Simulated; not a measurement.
**BrH9Si4: levels of theory**

Aim: for BrH9Si4, compare levels of theory.

Computed with an electronic-structure code (DFT B3LYP, Gaussian basis def2-SVP, and further levels as typed in the inputs, unless a step's input says otherwise).

## 1. The starting structure

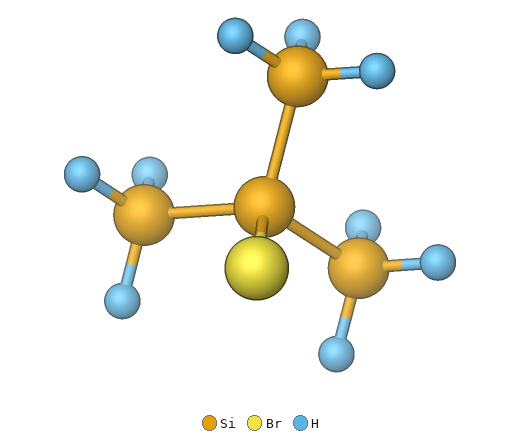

Start, viewed from a chosen angle; silicon amber, bromine yellow, hydrogen blue.

Coordinates:

```xyz
14

Si   -1.5563   -1.4130   -0.1498
Si   -0.0215    0.0292    0.5859
Br   -0.1041    0.1411    2.8358
Si    2.0020   -0.6556   -0.0569
Si   -0.4278    2.0443   -0.2805
H    -1.2844   -2.7423    0.4164
H    -1.4937   -1.4782   -1.6172
H    -2.8902   -0.9580    0.2687
H     3.0126    0.2984    0.4228
H     2.2668   -1.9864    0.5091
H     2.0447   -0.7250   -1.5249
H    -1.7640    2.4925    0.1382
H    -0.3716    1.9598   -1.7472
H     0.5875    2.9930    0.1996
```

## 2. Relaxing the atoms: BrH9Si4

The input, input.yaml:

```yaml
relax:
  f_tol: 0.001
  max_steps: 200
crystal:
  periodic: [false, false, false]
  atoms:
    - { symbol: Si, position_ang: [-1.5563, -1.413, -0.1498] }
    - { symbol: Si, position_ang: [-0.0215, 0.0292, 0.5859] }
    - { symbol: Br, position_ang: [-0.1041, 0.1411, 2.8358] }
    - { symbol: Si, position_ang: [2.002, -0.6556, -0.0569] }
    - { symbol: Si, position_ang: [-0.4278, 2.0443, -0.2805] }
    - { symbol: H, position_ang: [-1.2844, -2.7423, 0.4164] }
    - { symbol: H, position_ang: [-1.4937, -1.4782, -1.6172] }
    - { symbol: H, position_ang: [-2.8902, -0.958, 0.2687] }
    - { symbol: H, position_ang: [3.0126, 0.2984, 0.4228] }
    - { symbol: H, position_ang: [2.2668, -1.9864, 0.5091] }
    - { symbol: H, position_ang: [2.0447, -0.725, -1.5249] }
    - { symbol: H, position_ang: [-1.764, 2.4925, 0.1382] }
    - { symbol: H, position_ang: [-0.3716, 1.9598, -1.7472] }
    - { symbol: H, position_ang: [0.5875, 2.993, 0.1996] }
basis:
  gaussian: { orbitals: def2-SVP }
hamiltonian:
  xc: { name: B3LYP }
```

On the command line:

```
> dft run input.yaml --threads 6 --pin off --max-ram 8192MiB --backend cpu --events-out ev --progress --plain --runs-dir out
```

What it wrote:

```text
Warning: RAYON_NUM_THREADS=6 ignored (pool sized by the plan → 6); use --threads N
The last accepted step is kept in <dir> (removed where the run ends without a failure and the disk answers)
Engine: dft, aarch64-unknown-linux-gnu
Functional definition: B3LYP
  parameter a0 = 0.2
  parameter ax = 0.72
  parameter ac = 0.81
  exchange = (1 - a0 - ax)*slater_x + ax*b88_x + a0*exact_x
  correlation = (1 - ac)*vwn_rpa_c + ac*lyp_c
1516 factors; integrals over basis functions are off by at most 6.5e-4 eV
mean field evaluation 1: about -101687.9110 eV, gradient 1.4e1 eV
mean field evaluation 2: about -101688.5759 eV, gradient 6.1e0 eV
mean field evaluation 4: about -101688.7144 eV, gradient 5.0e-1 eV
mean field evaluation 8: about -101688.7167 eV, gradient 4.6e-2 eV
mean field -101688.71668073 eV, -3736.9914109291 hartree, gradient 3.6e-5 eV, S^2 0.000000; 0 other end points of the search recorded, 0 dependent functions left out
the calculation of the forces begins
reference -101688.71701894 eV, -3736.9914233582 hartree; 50, 50 occupied and 99, 99 virtual orbitals, 1516 factors
relax step   1: F+E_penalty+E_count = -101688.71668073 eV  Δ(F+E_penalty+E_count) = +0.000e0 eV  max|allowed force component| = 1.084e0 eV/Å  Δτ_max = 0.0000 Å  (23 SCF iters, accepted)
these checks for a lower state are left out or cut short: starts, cluster_reference, orbital_swaps, neighbouring_geometries, increment
1516 factors; integrals over basis functions are off by at most 7.2e-4 eV
mean field evaluation 16: about -101689.0683 eV, gradient 9.4e-2 eV
mean field -101689.06875534 eV, -3737.0043494323 hartree, gradient 8.1e-5 eV, S^2 0.000000; 0 other end points of the search recorded, 0 dependent functions left out
the calculation of the forces begins
reference -101689.06910302 eV, -3737.0043622094 hartree; 50, 50 occupied and 99, 99 virtual orbitals, 1516 factors
relax step   2: F+E_penalty+E_count = -101689.06875534 eV  Δ(F+E_penalty+E_count) = -3.521e-1 eV  max|allowed force component| = 3.856e-1 eV/Å  Δτ_max = 0.1763 Å  (23 SCF iters, accepted)
these checks for a lower state are left out or cut short: starts, cluster_reference, orbital_swaps, neighbouring_geometries, increment
1516 factors; integrals over basis functions are off by at most 7.4e-4 eV
mean field -101689.09710695 eV, -3737.0053913349 hartree, gradient 1.4e-5 eV, S^2 0.000000; 0 other end points of the search recorded, 0 dependent functions left out
the calculation of the forces begins
reference -101689.09745733 eV, -3737.0054042109 hartree; 50, 50 occupied and 99, 99 virtual orbitals, 1516 factors
relax step   3: F+E_penalty+E_count = -101689.09710695 eV  Δ(F+E_penalty+E_count) = -2.835e-2 eV  max|allowed force component| = 1.712e-1 eV/Å  Δτ_max = 0.0619 Å  (24 SCF iters, accepted)
these checks for a lower state are left out or cut short: starts, cluster_reference, orbital_swaps, neighbouring_geometries, increment
1516 factors; integrals over basis functions are off by at most 7.4e-4 eV
mean field -101689.10135822 eV, -3737.0055475662 hartree, gradient 2.4e-5 eV, S^2 0.000000; 0 other end points of the search recorded, 0 dependent functions left out
the calculation of the forces begins
reference -101689.10170786 eV, -3737.0055604152 hartree; 50, 50 occupied and 99, 99 virtual orbitals, 1516 factors
relax step   4: F+E_penalty+E_count = -101689.10135822 eV  Δ(F+E_penalty+E_count) = -4.251e-3 eV  max|allowed force component| = 2.314e-2 eV/Å  Δτ_max = 0.0289 Å  (23 SCF iters, accepted)
these checks for a lower state are left out or cut short: starts, cluster_reference, orbital_swaps, neighbouring_geometries, increment
1516 factors; integrals over basis functions are off by at most 7.4e-4 eV
mean field evaluation 32: about -101689.1021 eV, gradient 3.7e-4 eV
mean field -101689.10205293 eV, -3737.0055730963 hartree, gradient 2.4e-5 eV, S^2 0.000000; 0 other end points of the search recorded, 0 dependent functions left out
the calculation of the forces begins
reference -101689.10240244 eV, -3737.0055859405 hartree; 50, 50 occupied and 99, 99 virtual orbitals, 1516 factors
relax step   5: F+E_penalty+E_count = -101689.10205293 eV  Δ(F+E_penalty+E_count) = -6.947e-4 eV  max|allowed force component| = 2.610e-2 eV/Å  Δτ_max = 0.0087 Å  (20 SCF iters, accepted)
these checks for a lower state are left out or cut short: starts, cluster_reference, orbital_swaps, neighbouring_geometries, increment
1516 factors; integrals over basis functions are off by at most 7.4e-4 eV
mean field -101689.10420588 eV, -3737.0056522156 hartree, gradient 2.4e-5 eV, S^2 0.000000; 0 other end points of the search recorded, 0 dependent functions left out
the calculation of the forces begins
reference -101689.10455543 eV, -3737.0056650612 hartree; 50, 50 occupied and 99, 99 virtual orbitals, 1516 factors
relax step   6: F+E_penalty+E_count = -101689.10420588 eV  Δ(F+E_penalty+E_count) = -2.153e-3 eV  max|allowed force component| = 8.372e-2 eV/Å  Δτ_max = 0.0467 Å  (22 SCF iters, accepted)
these checks for a lower state are left out or cut short: starts, cluster_reference, orbital_swaps, neighbouring_geometries, increment
1516 factors; integrals over basis functions are off by at most 7.4e-4 eV
mean field -101689.10482361 eV, -3737.0056749170 hartree, gradient 2.3e-5 eV, S^2 0.000000; 0 other end points of the search recorded, 0 dependent functions left out
the calculation of the forces begins
reference -101689.10517339 eV, -3737.0056877711 hartree; 50, 50 occupied and 99, 99 virtual orbitals, 1516 factors
relax step   7: F+E_penalty+E_count = -101689.10482361 eV  Δ(F+E_penalty+E_count) = -6.177e-4 eV  max|allowed force component| = 6.553e-2 eV/Å  Δτ_max = 0.0236 Å  (22 SCF iters, accepted)
these checks for a lower state are left out or cut short: starts, cluster_reference, orbital_swaps, neighbouring_geometries, increment
1516 factors; integrals over basis functions are off by at most 7.4e-4 eV
mean field -101689.10501540 eV, -3737.0056819651 hartree, gradient 6.7e-6 eV, S^2 0.000000; 0 other end points of the search recorded, 0 dependent functions left out
the calculation of the forces begins
reference -101689.10536531 eV, -3737.0056948238 hartree; 50, 50 occupied and 99, 99 virtual orbitals, 1516 factors
relax step   8: F+E_penalty+E_count = -101689.10501540 eV  Δ(F+E_penalty+E_count) = -1.918e-4 eV  max|allowed force component| = 9.944e-3 eV/Å  Δτ_max = 0.0054 Å  (22 SCF iters, accepted)
these checks for a lower state are left out or cut short: starts, cluster_reference, orbital_swaps, neighbouring_geometries, increment
1516 factors; integrals over basis functions are off by at most 7.4e-4 eV
mean field -101689.10502444 eV, -3737.0056822972 hartree, gradient 2.3e-5 eV, S^2 0.000000; 0 other end points of the search recorded, 0 dependent functions left out
the calculation of the forces begins
reference -101689.10537436 eV, -3737.0056951563 hartree; 50, 50 occupied and 99, 99 virtual orbitals, 1516 factors
relax step   9: F+E_penalty+E_count = -101689.10502444 eV  Δ(F+E_penalty+E_count) = -9.037e-6 eV  max|allowed force component| = 3.067e-4 eV/Å  Δτ_max = 0.0023 Å  (18 SCF iters, accepted)
these checks for a lower state are left out or cut short: starts, cluster_reference, orbital_swaps, neighbouring_geometries, increment
1516 factors; integrals over basis functions are off by at most 7.4e-4 eV
mean field -101689.10502454 eV, -3737.0056823008 hartree, gradient 9.9e-6 eV, S^2 0.000000; 0 other end points of the search recorded, 0 dependent functions left out
the calculation of the forces begins
reference -101689.10537447 eV, -3737.0056951604 hartree; 50, 50 occupied and 99, 99 virtual orbitals, 1516 factors
relax step  10: F+E_penalty+E_count = -101689.10502454 eV  Δ(F+E_penalty+E_count) = -9.873e-8 eV  max|allowed force component| = 1.198e-3 eV/Å  Δτ_max = 0.0013 Å  (18 SCF iters, accepted)
these checks for a lower state are left out or cut short: starts, cluster_reference, orbital_swaps, neighbouring_geometries, increment
1516 factors; integrals over basis functions are off by at most 7.4e-4 eV
mean field -101689.10502459 eV, -3737.0056823027 hartree, gradient 1.6e-5 eV, S^2 0.000000; 0 other end points of the search recorded, 0 dependent functions left out
the calculation of the forces begins
reference -101689.10537453 eV, -3737.0056951626 hartree; 50, 50 occupied and 99, 99 virtual orbitals, 1516 factors
relax step  11: F+E_penalty+E_count = -101689.10502459 eV  Δ(F+E_penalty+E_count) = -5.202e-8 eV  max|allowed force component| = 1.016e-3 eV/Å  Δτ_max = 0.0006 Å  (17 SCF iters, accepted)
these checks for a lower state are left out or cut short: starts, cluster_reference, orbital_swaps, neighbouring_geometries, increment
1516 factors; integrals over basis functions are off by at most 7.4e-4 eV
mean field evaluation 64: about -101689.1046 eV, gradient 3.1e-2 eV
mean field -101689.10502491 eV, -3737.0056823144 hartree, gradient 1.1e-5 eV, S^2 0.000000; 0 other end points of the search recorded, 0 dependent functions left out
the calculation of the forces begins
reference -101689.10537483 eV, -3737.0056951739 hartree; 50, 50 occupied and 99, 99 virtual orbitals, 1516 factors
relax step  12: F+E_penalty+E_count = -101689.10502491 eV  Δ(F+E_penalty+E_count) = -3.173e-7 eV  max|allowed force component| = 2.533e-4 eV/Å  Δτ_max = 0.0006 Å  (17 SCF iters, accepted)
1516 factors; integrals over basis functions are off by at most 7.4e-4 eV
mean field -101689.10502491 eV, -3737.0056823144 hartree, gradient 1.1e-5 eV, S^2 0.000000; 1 other end points of the search recorded, 0 dependent functions left out
the calculation of the forces begins
reference -101689.10537483 eV, -3737.0056951739 hartree; 50, 50 occupied and 99, 99 virtual orbitals, 1516 factors
Total energy: -101689.10537483 eV, -3737.0056951739 hartree
Atom 0 at    -1.677502    -1.522152    -0.150352 Å, force     0.000032     0.000037     0.000083 eV/Å
Atom 1 at    -0.018781     0.025021     0.506439 Å, force     0.000134     0.000123     0.000110 eV/Å
Atom 2 at    -0.102499     0.138624     2.788231 Å, force    -0.000057    -0.000045     0.000033 eV/Å
Atom 3 at     2.156729    -0.705659    -0.050063 Å, force    -0.000245     0.000035    -0.000095 eV/Å
Atom 4 at    -0.461215     2.203290    -0.290948 Å, force     0.000015    -0.000253    -0.000068 eV/Å
Atom 5 at    -1.391219    -2.856328     0.451804 Å, force    -0.000069    -0.000009    -0.000046 eV/Å
Atom 6 at    -1.680649    -1.648288    -1.639405 Å, force     0.000003     0.000008     0.000072 eV/Å
Atom 7 at    -3.017662    -1.049093     0.302153 Å, force    -0.000013    -0.000072    -0.000041 eV/Å
Atom 8 at     3.163657     0.267529     0.463348 Å, force     0.000001    -0.000075    -0.000027 eV/Å
Atom 9 at     2.409068    -2.046932     0.551509 Å, force     0.000087     0.000048    -0.000038 eV/Å
Atom 10 at     2.285124    -0.804128    -1.535671 Å, force     0.000154    -0.000044     0.000053 eV/Å
Atom 11 at    -1.812035     2.643387     0.163119 Å, force     0.000060     0.000079    -0.000041 eV/Å
Atom 12 at    -0.422982     2.204996    -1.784852 Å, force    -0.000030     0.000160     0.000037 eV/Å
Atom 13 at     0.569967     3.149532     0.224688 Å, force    -0.000073     0.000007    -0.000033 eV/Å
Dipole moment:     0.011049    -0.015153    -0.303086 e Å
```

Wall time 49 s (6 threads of Arm Neoverse N1, shared host); peak memory 0.46 GiB.

Step by step:

```
step  energy from step 1 (eV)  largest force component (eV/Å)
   1                   0.0000                          1.0835
   2                  -0.3521                          0.3856
   3                  -0.3804                          0.1712
   4                  -0.3847                          0.0231
   5                  -0.3854                          0.0261
   6                  -0.3875                          0.0837
   7                  -0.3881                          0.0655
   8                  -0.3883                          0.0099
   9                  -0.3883                          0.0003
  10                  -0.3883                          0.0012
  11                  -0.3883                          0.0010
  12                  -0.3883                          0.0003
```

Step 1 is the start.

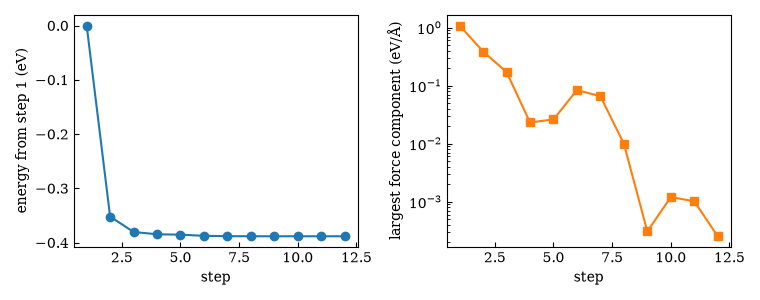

Energy and largest force along the relaxation.

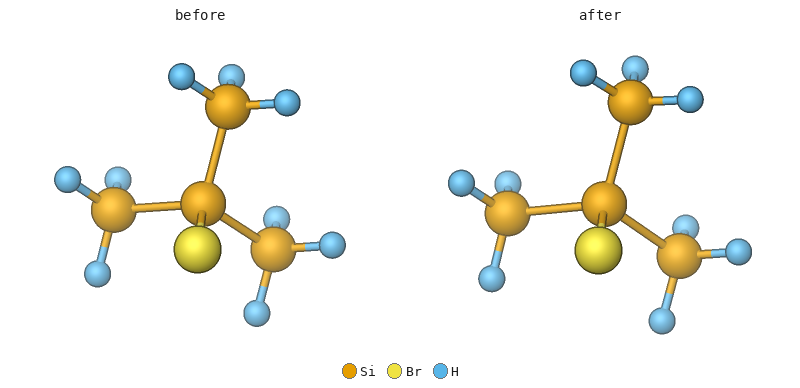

The structure before (left) and after (right) the relaxation, drawn at the same scale.

Before: Bond lengths: Si1–Si2 2.231 Å, Si2–Br3 2.254 Å, Si2–Si4 2.231 Å, Si2–Si5 2.231 Å, Si1–H6 1.470 Å, Si1–H7 1.470 Å, Si1–H8 1.470 Å, Si4–H9 1.470 Å, Si4–H10 1.470 Å, Si4–H11 1.470 Å, Si5–H12 1.470 Å, Si5–H13 1.470 Å, Si5–H14 1.470 Å. Angles (14 of 24 angles, heavy atoms first): Si1–Si2–Br3 109.6°, Si1–Si2–Si4 109.3°, Si1–Si2–Si5 109.3°, Br3–Si2–Si4 109.6°, Br3–Si2–Si5 109.6°, Si4–Si2–Si5 109.3°, Si2–Si1–H6 109.3°, Si2–Si1–H7 109.2°, Si2–Si1–H8 109.3°, Si2–Si4–H9 109.3°, Si2–Si4–H10 109.3°, Si2–Si4–H11 109.2°, Si2–Si5–H12 109.3°, Si2–Si5–H13 109.2°.

After: Bond lengths: Si1–Si2 2.361 Å, Si2–Br3 2.286 Å, Si2–Si4 2.361 Å, Si2–Si5 2.361 Å, Si1–H6 1.492 Å, Si1–H7 1.494 Å, Si1–H8 1.492 Å, Si4–H9 1.492 Å, Si4–H10 1.492 Å, Si4–H11 1.494 Å, Si5–H12 1.492 Å, Si5–H13 1.494 Å, Si5–H14 1.492 Å. Angles (14 of 24 angles, heavy atoms first): Si1–Si2–Br3 106.5°, Si1–Si2–Si4 112.3°, Si1–Si2–Si5 112.3°, Br3–Si2–Si4 106.5°, Br3–Si2–Si5 106.5°, Si4–Si2–Si5 112.2°, Si2–Si1–H6 109.8°, Si2–Si1–H7 109.5°, Si2–Si1–H8 109.8°, Si2–Si4–H9 109.8°, Si2–Si4–H10 109.8°, Si2–Si4–H11 109.5°, Si2–Si5–H12 109.8°, Si2–Si5–H13 109.5°.

(Part 1 of 2 ends here.)
